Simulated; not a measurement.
# Puckered SnS bilayer from above and from the side

Puckered SnS bilayer; a = 4.156 Å and b = 4.061 Å in the plane. This is the relaxed structure, by PBE with D3(BJ) dispersion.

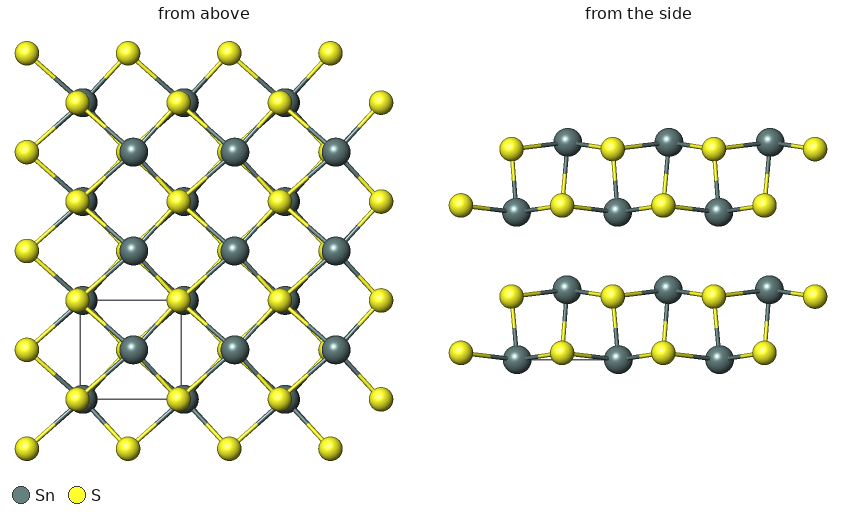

Two layers lie on one another. The gap between them, from the highest nuclei of one to the lowest of the next, measures 3.18 Å, and no bonds cross it. The closest atoms on its two sides are 3.47 Å apart. Around each Sn lie five S, at the corners of a distorted square pyramid, 2.60–3.09 Å away.

Run time: 5.4 min on 4 threads of Arm Neoverse V1, shared host (cell relaxation, PBE-D3(BJ), SnS, 8 atoms, k-mesh 8×8×1, cutoff 420 eV).
